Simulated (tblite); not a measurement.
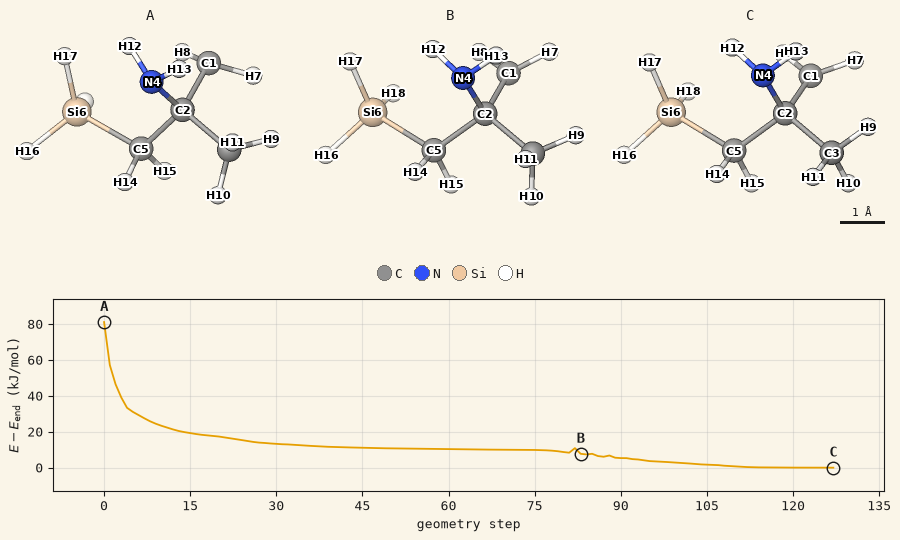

Frames of a relaxation of C4H12NSi (multiplicity 2), marked on the history of the run. A ball-and-stick model, seen at a tilt.

The calculation used GFN2-xTB geometry optimisation, gas phase in tblite. 

### What happens along the run?

The energy falls by 81.1 kJ/mol in 127 geometry steps. The atom that moves furthest after the best rigid fit is H11 (0.95 Å). By element the largest moves are H 0.95 Å, C 0.38 Å, N 0.31 Å, Si 0.13 Å. Near-neighbour distances that change, for instance: C2–C5 1.486 → 1.534 Å, C5–Si6 1.855 → 1.903 Å, C5–H14 1.135 → 1.092 Å, C1–H7 1.118 → 1.075 Å. Bond angles that change, for instance: H7–C1–H8 107.7° → 117.6°, C2–C1–H7 111.4° → 119.7°, C2–C1–H8 114.0° → 120.1°. Among other motions, groups turn about C2–C3 by about 65°, C5–Si6 by about 30°. Cost: 0.51 s on 1 thread of AMD EPYC 9R45 96-Core Processor, on a shared host. From step 0 to 83: H7 moves most (0.65 Å), energy −73.4 kJ/mol. From step 83 to 127: H9 moves most (0.62 Å), energy −7.73 kJ/mol.

```json
{"step": "0", "E − E(0), kJ/mol": "0.00"}
{"step": "1", "E − E(0), kJ/mol": "-23.96"}
{"step": "2", "E − E(0), kJ/mol": "-34.64"}
{"step": "3", "E − E(0), kJ/mol": "-42.05"}
{"step": "4", "E − E(0), kJ/mol": "-47.78"}
{"step": "5", "E − E(0), kJ/mol": "-50.02"}
{"step": "6", "E − E(0), kJ/mol": "-51.81"}
{"step": "7", "E − E(0), kJ/mol": "-53.59"}
{"step": "8", "E − E(0), kJ/mol": "-55.27"}
{"step": "9", "E − E(0), kJ/mol": "-56.64"}
{"step": "10", "E − E(0), kJ/mol": "-57.80"}
{"step": "16", "E − E(0), kJ/mol": "-62.38"}
{"step": "22", "E − E(0), kJ/mol": "-64.79"}
{"step": "28", "E − E(0), kJ/mol": "-67.37"}
{"step": "35", "E − E(0), kJ/mol": "-68.83"}
{"step": "41", "E − E(0), kJ/mol": "-69.68"}
{"step": "47", "E − E(0), kJ/mol": "-70.24"}
{"step": "53", "E − E(0), kJ/mol": "-70.53"}
{"step": "59", "E − E(0), kJ/mol": "-70.79"}
{"step": "65", "E − E(0), kJ/mol": "-71.01"}
{"step": "72", "E − E(0), kJ/mol": "-71.17"}
{"step": "78", "E − E(0), kJ/mol": "-71.66"}
{"step": "84", "E − E(0), kJ/mol": "-73.76"}
{"step": "90", "E − E(0), kJ/mol": "-75.79"}
{"step": "96", "E − E(0), kJ/mol": "-77.62"}
{"step": "102", "E − E(0), kJ/mol": "-78.81"}
{"step": "109", "E − E(0), kJ/mol": "-80.24"}
{"step": "115", "E − E(0), kJ/mol": "-80.98"}
{"step": "121", "E − E(0), kJ/mol": "-81.10"}
{"step": "127", "E − E(0), kJ/mol": "-81.12"}
```
